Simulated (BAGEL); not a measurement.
**HF/3-21G (density fitting with qzvpp-jkfit) run of GeH2BrF (SMILES [F][GeH2][Br])**

What is the vertical ionisation energy of GeH2BrF at HF/3-21G (density fitting with qzvpp-jkfit)? 

Program for the calculation: BAGEL 1.2.2.

**1. The system as given**

GeH2BrF: 5 atoms, total charge 0, spin state singlet. SMILES: `[F][GeH2][Br]`. The coordinates come from a PBE0-D4/def2-TZVP relaxation.

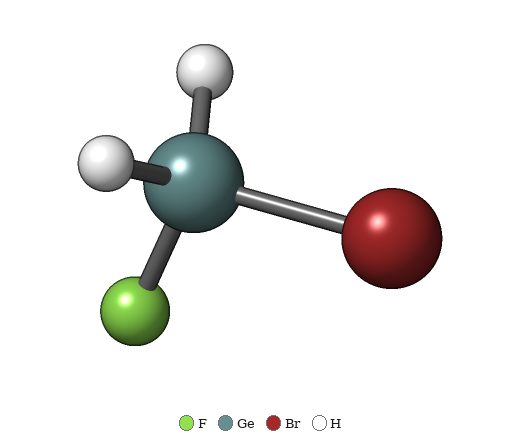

Viewed from a chosen angle; fluorine green, germanium teal, bromine red, hydrogen white.

**2. A single-point energy at HF/3-21G (density fitting with qzvpp-jkfit)**

File input.json:

```json
{ "bagel": [

{
  "title": "molecule",
  "basis": "3-21g",
  "df_basis": "qzvpp-jkfit",
  "angstrom": "true",
  "geometry": [
    { "atom": "F", "xyz": [   -1.404200,   -0.636400,    0.708300 ] },
    { "atom": "Ge", "xyz": [   -0.067600,    0.121600,   -0.088700 ] },
    { "atom": "Br", "xyz": [    1.786000,   -1.117800,    0.415200 ] },
    { "atom": "H", "xyz": [    0.076200,    1.519100,    0.514700 ] },
    { "atom": "H", "xyz": [   -0.340400,    0.039900,   -1.590900 ] }
  ]
},
{ "title": "hf" },
{ "title": "print", "file": "orbitals.molden", "orbitals": "true" }

]}
```

Command:

```sh
BAGEL_NUM_THREADS=1 BAGEL input.json > input.out
```

Output:

```text
* using 1 threads per process

  ===============================================================
  ===============================================================

  *** Geometry ***

  { "atom" : "F", "xyz" : [     -2.653553,     -1.202622,      1.338493 ] },
  { "atom" : "Ge", "xyz" : [     -0.127745,      0.229791,     -0.167619 ] },
  { "atom" : "Br", "xyz" : [      3.375051,     -2.112336,      0.784614 ] },
  { "atom" : "H", "xyz" : [      0.143997,      2.870683,      0.972642 ] },
  { "atom" : "H", "xyz" : [     -0.643263,      0.075400,     -3.006365 ] },

  Number of auxiliary basis functions:      645

  Since a DF basis is specified, we compute 2- and 3-index integrals:
    o Being stored without compression. Storage requirement is 0.017 GB

  Number of basis functions:       57
  Number of electrons      :       78

    * METHOD: MOLECULE                             0.53

  *** RHF ***

  === Nuclear Repulsion ===
   436.5286569406

      * DIIS with orbital gradients will be used.

  === RHF iteration (3-21g) ===
      0      -4725.40301226          0.01831938           0.09
      1      -4725.48795132          0.01139666           0.08
      2      -4725.51956369          0.00083005           0.08
      3      -4725.52004999          0.00022847           0.09
      4      -4725.52009816          0.00006790           0.13
      5      -4725.52010286          0.00001364           0.14
      6      -4725.52010305          0.00000187           0.14
      7      -4725.52010305          0.00000048           0.13
      8      -4725.52010305          0.00000019           0.14
      9      -4725.52010305          0.00000006           0.14
     10      -4725.52010305          0.00000001           0.14
    * SCF iteration converged.

    * Permanent dipole moment:
           (    0.028056,    -0.949845,     0.661763) a.u.

    * METHOD: HF                                   1.56

    * METHOD: PRINT                                0.01

  ===============================================================
```

Run time: 2.4 s. Hardware: 1 thread of Intel Xeon 6975P-C (Granite Rapids), shared host; peak memory 0.13 GiB.

**3. The doublet cation at the same level**

File calc.json:

```json
{ "bagel": [

{
  "title": "molecule",
  "basis": "3-21g",
  "df_basis": "qzvpp-jkfit",
  "angstrom": true,
  "geometry": [
    { "atom": "F", "xyz": [   -1.404200,   -0.636400,    0.708300 ] },
    { "atom": "Ge", "xyz": [   -0.067600,    0.121600,   -0.088700 ] },
    { "atom": "Br", "xyz": [    1.786000,   -1.117800,    0.415200 ] },
    { "atom": "H", "xyz": [    0.076200,    1.519100,    0.514700 ] },
    { "atom": "H", "xyz": [   -0.340400,    0.039900,   -1.590900 ] }
  ]
},
{
  "title": "uhf",
  "charge": 1,
  "nopen": 1
},
{
  "title": "print",
  "file": "orbitals.molden",
  "orbitals": true
}

]}
```

Command:

```sh
BAGEL_NUM_THREADS=1 BAGEL calc.json > calc.out
```

Output:

```text
* using 1 threads per process

  ===============================================================
  ===============================================================

  *** Geometry ***

  { "atom" : "F", "xyz" : [     -2.653553,     -1.202622,      1.338493 ] },
  { "atom" : "Ge", "xyz" : [     -0.127745,      0.229791,     -0.167619 ] },
  { "atom" : "Br", "xyz" : [      3.375051,     -2.112336,      0.784614 ] },
  { "atom" : "H", "xyz" : [      0.143997,      2.870683,      0.972642 ] },
  { "atom" : "H", "xyz" : [     -0.643263,      0.075400,     -3.006365 ] },

  Number of auxiliary basis functions:      645

  Since a DF basis is specified, we compute 2- and 3-index integrals:
    o Being stored without compression. Storage requirement is 0.017 GB

  Number of basis functions:       57
  Number of electrons      :       78

    * METHOD: MOLECULE                             0.52

  *** Open-shell HF ***

  === Nuclear Repulsion ===
   436.5286569406

      * DIIS with orbital gradients will be used.

  === UHF iteration (3-21g) ===
      0      -4724.92505909          0.03964773           0.28
      1      -4725.05922454          0.02715850           0.27
      2      -4725.10472157          0.01751917           0.19
      3      -4725.12797588          0.00334132           0.16
      4      -4725.13640456          0.00174085           0.15
      5      -4725.13914402          0.00059878           0.15
      6      -4725.13930999          0.00022643           0.27
      7      -4725.13944495          0.00005950           0.27
      8      -4725.13949137          0.00002411           0.28
      9      -4725.13950980          0.00001011           0.30
     10      -4725.13951361          0.00000553           0.28
     11      -4725.13951429          0.00000060           0.28
     12      -4725.13951430          0.00000019           0.27
     13      -4725.13951430          0.00000003           0.26
     14      -4725.13951430          0.00000001           0.24
     15      -4725.13951430          0.00000001           0.24
    * SCF iteration converged.

    * S^2 (UHF) is 0.7526

    * Permanent dipole moment:
           (   -1.200746,    -0.518366,     0.601785) a.u.

    * METHOD: UHF                                  4.24

    * METHOD: PRINT                                0.01

  ===============================================================
```

Run time: 5.1 s. Hardware: 1 thread of Intel Xeon 6975P-C (Granite Rapids), shared host; peak memory 0.13 GiB.

**4. What came out**

At HF/3-21G (density fitting with qzvpp-jkfit):

```
                                          quantity           value
                     singlet GeH2BrF: total energy  -4725.52010 Eh
                    singlet GeH2BrF: dipole moment          2.94 D
                      singlet GeH2BrF: HOMO energy       -11.43 eV
                      singlet GeH2BrF: LUMO energy         3.13 eV
                    singlet GeH2BrF: HOMO–LUMO gap        14.56 eV
                      doublet cation: total energy  -4725.13951 Eh
                              doublet cation: ⟨S²⟩           0.753
vertical ionisation energy (to the doublet cation)       10.356 eV
```

The vertical ionisation energy comes to 10.36 eV (999 kJ/mol). −ε(HOMO) before ionisation, 11.43 eV, is 1.08 eV above this ionisation energy.
